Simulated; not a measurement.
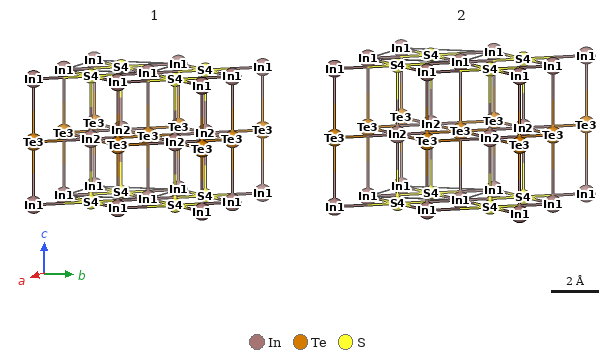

Two geometries of a crystal of In₂TeS (a generated structure, set up in P4/mmm) (coarse preliminary run), drawn at one scale. One is the start of a relaxation, the other its converged end. Style: ball-and-stick. Shown: the cell of the calculation, repeated 2 × 2 × 1 with one cell outlined, slightly off an axis.

Level of theory: DFT PBE, scalar-relativistic, plane waves, PAW. (plane-wave cutoff 420 eV; k-point mesh 6 × 6 × 4; occupations gaussian; smearing width 0.1 eV; no spin polarisation; cell and atoms relaxed; force threshold 0.05 eV/Å; at most 80 steps)

**Which of the two is the end point?**

Structure 2 is the relaxed one. The atoms keep their places relative to the cell (all moves are under 0.005 Å). The volume changes by +32.4 %, with a = b 3.876 → 4.259 Å (+9.9 %), c 5.481 → 6.011 Å (+9.7 %). Near-neighbour distances that change, for instance: In1–S4 2.740 → 3.011 Å, In1–Te3 2.740 → 3.006 Å. The space group stays P4/mmm (No. 123). Over 4 accepted moves (5 points after the start) the energy falls by 1.686 eV per cell of the calculation. All forces vanish by symmetry, so only the cell relaxes. Pressure: 26.08 GPa at the start and 0.11 GPa at the end. At 1 point the geometry stayed and the basis and grid were re-selected for the new cell (energy shift of 8.5 meV per cell of the calculation at most each time).

Timing: the PBE cell relaxation behind this (4 atoms in its input) took 28 s of wall time on one thread (processor not recorded). The program was a development build.
